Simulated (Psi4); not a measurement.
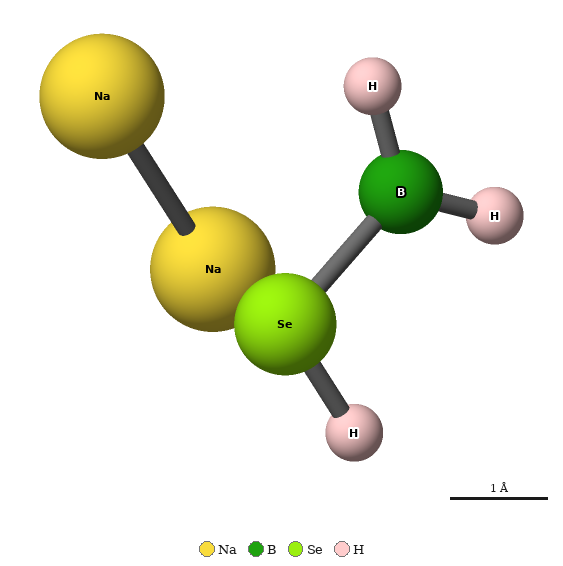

Fig. 1: The input geometry (ball-and-stick view, seen at a tilt). Sticks mark near contacts. Bond lengths as drawn: B–H 1.19 Å, B–Se 1.90 Å, H–Se 1.47 Å and Na–Na 2.74 Å.

## Interaction calculation, with input and output: Na2BH3Se (part 1 of 2)

- system: Na2BH3Se
- method: BLYP/def2-TZVP, RKS (Psi4 1.11)

## The program's output
```
Psi4 1.11 release

   => Loading Basis Set <=

    Name: DEF2-TZVP
    Role: ORBITAL
    Keyword: BASIS

         ---------------------------------------------------------
                                   SCF
                              RKS Reference
                        1 Threads,   1525 MiB Core
         ---------------------------------------------------------

  ==> Geometry <==

    Molecular point group: c1
    Full point group: D_inf_h

    Geometry (in Bohr), charge = 0, multiplicity = 1:

       Center              X                  Y                   Z               Mass
    ------------   -----------------  -----------------  -----------------  -----------------
         NA           0.000000000000     0.000000000000    -2.585920127338    22.989769282000
         NA           0.000000000000     0.000000000000     2.585920127338    22.989769282000

  Running in c1 symmetry.

  Rotational constants: A = ************  B =      0.19579  C =      0.19579 [cm^-1]
  Rotational constants: A = ************  B =   5869.75686  C =   5869.75686 [MHz]
  Nuclear repulsion =   23.395927569614059

  Charge       = 0
  Multiplicity = 1
  Electrons    = 22
  Nalpha       = 11
  Nbeta        = 11

  ==> Algorithm <==

  SCF Algorithm Type is DF.
  DIIS enabled.
  MOM disabled.
  Fractional occupation disabled.
  Guess Type is SAD.
  Energy threshold   = 1.00e-06
  Density threshold  = 1.00e-06
  Integral threshold = 1.00e-12

  ==> Primary Basis <==

  Basis Set: DEF2-TZVP
    Blend: DEF2-TZVP
    Number of shells: 24
    Number of basis functions: 64
    Number of Cartesian functions: 70
    Spherical Harmonics?: true
    Max angular momentum: 2

  ==> DFT Potential <==

   => LibXC <=

    Version 7.1.2

   => Composite Functional: BLYP <=

    BLYP GGA Exchange-Correlation Functional

    Deriv               =              1
    GGA                 =           TRUE
    Meta                =          FALSE

    Exchange Hybrid     =          FALSE
    MP2 Hybrid          =          FALSE

   => Exchange Functionals <=

    1.0000     XC_GGA_X_B88

   => Correlation Functionals <=

    1.0000     XC_GGA_C_LYP

   => LibXC Density Thresholds  <==

    XC_GGA_C_LYP:  1.00E-14
    XC_GGA_X_B88:  1.00E-15

   => Molecular Quadrature <=

    Radial Scheme          =       TREUTLER
    Pruning Scheme         =           NONE
    Nuclear Scheme         =       TREUTLER

    Blocking Scheme        =         OCTREE
    BS radius alpha        =              1
    Pruning alpha          =              1
    Radial Points          =             75
    Spherical Points       =            302
    Total Points           =          43016
    Total Blocks           =            456
    Max Points             =            256
    Max Functions          =             63
    Weights Tolerance      =       1.00E-15

   => Loading Basis Set <=

    Name: (DEF2-TZVP AUX)
    Role: JKFIT
    Keyword: DF_BASIS_SCF

  ==> Integral Setup <==

  DFHelper Memory: AOs need 0.008 GiB; user supplied 1.057 GiB.
  SCF_SUBTYPE=INCORE selected. In-core MEM_DF algorithm will be used.
  Using in-core AOs.

  ==> MemDFJK: Density-Fitted J/K Matrices <==

    J tasked:                   Yes
    K tasked:                    No
    wK tasked:                   No
    Memory [MiB]:              1082
    Algorithm:                 Core
    Schwarz Cutoff:           1E-12
    Mask sparsity (%):       2.6367
    Fitting Condition:        1E-10

   => Auxiliary Basis Set <=

  Basis Set: (DEF2-TZVP AUX)
    Blend: DEF2-UNIVERSAL-JKFIT
    Number of shells: 68
    Number of basis functions: 224
    Number of Cartesian functions: 274
    Spherical Harmonics?: true
    Max angular momentum: 4

  Cached 100.0% of DFT collocation blocks in 0.060 [GiB].

  Minimum eigenvalue in the overlap matrix is 2.6063030079E-03.
  Reciprocal condition number of the overlap matrix is 6.7146378828E-04.
    Using symmetric orthogonalization.

  ==> Pre-Iterations <==

  SCF Guess: Superposition of Atomic Densities via on-the-fly atomic UHF (no occupation information).

   -------------------------
    Irrep   Nso     Nmo
   -------------------------
     A         64      64
   -------------------------
    Total      64      64
   -------------------------

  ==> Iterations <==

                           Total Energy        Delta E     RMS |[F,P]|

   @DF-RKS iter SAD:  -324.46063056024411   -3.24461e+02   0.00000e+00
   @DF-RKS iter   1:  -324.56007764568699   -9.94471e-02   2.28265e-03 ADIIS/DIIS
   @DF-RKS iter   2:  -324.56773000659001   -7.65236e-03   2.31721e-03 ADIIS/DIIS
   @DF-RKS iter   3:  -324.58127113088108   -1.35411e-02   2.09959e-04 ADIIS/DIIS
   @DF-RKS iter   4:  -324.58142859741173   -1.57467e-04   6.59395e-05 DIIS
   @DF-RKS iter   5:  -324.58143364370085   -5.04629e-06   2.38990e-06 DIIS
   @DF-RKS iter   6:  -324.58143368292178   -3.92209e-08   2.88687e-07 DIIS
  Energy and wave function converged.

  ==> Post-Iterations <==

   Electrons on quadrature grid:
      Ntotal   =   22.0000049941 ; deviation = 4.994e-06

    Orbital Energies [Eh]
    ---------------------

    Doubly Occupied:

       1A    -37.985680     2A    -37.985679     3A     -2.054107
       4A     -2.053515     5A     -1.040243     6A     -1.036612
       7A     -1.036612     8A     -1.035924     9A     -1.035924
      10A     -1.034737    11A     -0.114745

    Virtual:

      12A     -0.060455    13A     -0.030947    14A     -0.030947
      15A     -0.009919    16A      0.015140    17A      0.015140
      18A      0.026858    19A      0.034489    20A      0.079606
      21A      0.108550    22A      0.108550    23A      0.115085
      24A      0.145760    25A      0.145761    26A      0.158746
      27A      0.158746    28A      0.180900    29A      0.180900
      30A      0.212149    31A      0.220147    32A      0.220147
      33A      0.256132    34A      0.325062    35A      0.325062
      36A      0.488629    37A      0.956796    38A      0.984061
      39A      0.984066    40A      0.997105    41A      0.997105
      42A      1.001800    43A      1.001805    44A      1.025769
      45A      1.025769    46A      1.101257    47A      1.132954
      48A      1.132954    49A      1.152111    50A      1.152111
      51A      1.199172    52A      1.238135    53A      3.452600
      54A      3.462759    55A      5.551837    56A      5.565331
      57A      5.565379    58A      5.570840    59A      5.570840
      60A      5.572666    61A      5.572715    62A      5.586123
      63A      5.586123    64A      5.633841

    Final Occupation by Irrep:
              A
    DOCC [    11 ]
    NA   [    11 ]
    NB   [    11 ]

  @DF-RKS Final Energy:  -324.58143368292178

   => Energetics <=

    Nuclear Repulsion Energy =             23.3959275696140594
    One-Electron Energy =                -502.4850620866869804
    Two-Electron Energy =                 183.3414222030046403
    DFT Exchange-Correlation Energy =     -28.8337213688535172
    Empirical Dispersion Energy =           0.0000000000000000
    VV10 Nonlocal Energy =                  0.0000000000000000
    Total Energy =                       -324.5814336829217837

Computation Completed

Properties will be evaluated at   0.000000,   0.000000,   0.000000 [a0]

Properties computed using the SCF density matrix

 Multipole Moments:

 ------------------------------------------------------------------------------------
     Multipole            Electronic (a.u.)      Nuclear  (a.u.)        Total (a.u.)
 ------------------------------------------------------------------------------------

 L = 1.  Multiply by 2.5417464519 to convert [e a0] to [Debye]
 Dipole X            :         -0.0000000            0.0000000           -0.0000000
 Dipole Y            :         -0.0000000            0.0000000           -0.0000000
 Dipole Z            :          0.0000000            0.0000000            0.0000000
 Magnitude           :                                                    0.0000000

 ------------------------------------------------------------------------------------

	total time  =          2 seconds =       0.03 minutes

    Psi4 run time: 0:00:01.18

    -----------------------------------------------------------------------
                               Psi4 1.11 release

    h
    h
    h

    -----------------------------------------------------------------------

    Memory:     1.5 GiB
    Threads:    1
                ecpint, einsums, f̶o̶r̶t̶e̶, gauxc, gcp, g̶d̶m̶a̶, geometric, g̶p̶u̶_̶d̶f̶c̶c̶,
                i̶n̶t̶e̶g̶r̶a̶t̶o̶r̶x̶x̶, i̶p̶i̶, libefp, m̶d̶i̶, m̶p̶2̶d̶, m̶r̶c̶c̶, ooo,
                o̶p̶e̶n̶f̶e̶r̶m̶i̶o̶n̶p̶s̶i̶4̶, pcmsolver, p̶s̶i̶4̶f̶o̶c̶k̶c̶i̶, p̶s̶i̶x̶a̶s̶,
                p̶y̶e̶i̶n̶s̶u̶m̶s̶, r̶e̶s̶p̶, s̶i̶m̶i̶n̶t̶, s̶n̶s̶m̶p̶2̶,
                v̶2̶r̶d̶m̶_̶c̶a̶s̶s̶c̶f̶

  ==> Geometry <==

    Molecular point group: c1
    Full point group: C1

    Geometry (in Bohr), charge = 0, multiplicity = 1:

       Center              X                  Y                   Z               Mass
    ------------   -----------------  -----------------  -----------------  -----------------
         B           -6.714555971715     1.867729713357     1.110384174058    11.009305360000
         SE          -5.064069173741     5.050179686718     0.970941283260    79.916521800000
         H           -7.670077089792     0.977366352087    -0.718152619458     1.007825032230
         H           -6.718807855498     0.856631749931     3.121052771545     1.007825032230
         H           -5.497685730488     5.575863700298    -1.722050726346     1.007825032230

  Running in c1 symmetry.

  Rotational constants: A =      0.35974  B =      0.01270  C =      0.01234 [cm^-1]
  Rotational constants: A =  10784.83781  B =    380.67405  C =    370.00318 [MHz]
  Nuclear repulsion =   79.144177880217441

  Charge       = 0
  Multiplicity = 1
  Electrons    = 42
  Nalpha       = 21
  Nbeta        = 21

  ==> Primary Basis <==

  Basis Set: DEF2-TZVP
    Blend: DEF2-TZVP
    Number of shells: 39
    Number of basis functions: 97
    Number of Cartesian functions: 109
    Spherical Harmonics?: true
    Max angular momentum: 3

   => Molecular Quadrature <=

    Radial Scheme          =       TREUTLER
    Pruning Scheme         =           NONE
    Nuclear Scheme         =       TREUTLER

    Blocking Scheme        =         OCTREE
    BS radius alpha        =              1
    Pruning alpha          =              1
    Radial Points          =             75
    Spherical Points       =            302
    Total Points           =         108948
    Total Blocks           =            854
    Max Points             =            256
    Max Functions          =             96
    Weights Tolerance      =       1.00E-15

  ==> Integral Setup <==

  DFHelper Memory: AOs need 0.031 GiB; user supplied 0.858 GiB.
  SCF_SUBTYPE=INCORE selected. In-core MEM_DF algorithm will be used.
  Using in-core AOs.

  ==> MemDFJK: Density-Fitted J/K Matrices <==

    J tasked:                   Yes
    K tasked:                    No
    wK tasked:                   No
    Memory [MiB]:               878
    Algorithm:                 Core
    Schwarz Cutoff:           1E-12
    Mask sparsity (%):       0.2126
    Fitting Condition:        1E-10

   => Auxiliary Basis Set <=

  Basis Set: (DEF2-TZVP AUX)
    Blend: DEF2-UNIVERSAL-JKFIT
    Number of shells: 103
    Number of basis functions: 395
    Number of Cartesian functions: 520
    Spherical Harmonics?: true
    Max angular momentum: 5

  Cached 100.0% of DFT collocation blocks in 0.259 [GiB].

  Minimum eigenvalue in the overlap matrix is 1.0758816859E-03.
  Reciprocal condition number of the overlap matrix is 1.8522524070E-04.
    Using symmetric orthogonalization.

  ==> Pre-Iterations <==

  SCF Guess: Superposition of Atomic Densities via on-the-fly atomic UHF (no occupation information).

   -------------------------
    Irrep   Nso     Nmo
   -------------------------
     A         97      97
   -------------------------
    Total      97      97
   -------------------------

  ==> Iterations <==

                           Total Energy        Delta E     RMS |[F,P]|
```

The Psi4 run behind this (7 atoms in its input) took 17 s of wall time on one thread of AMD EPYC 7R43 (Zen 3). The host was shared with other jobs.
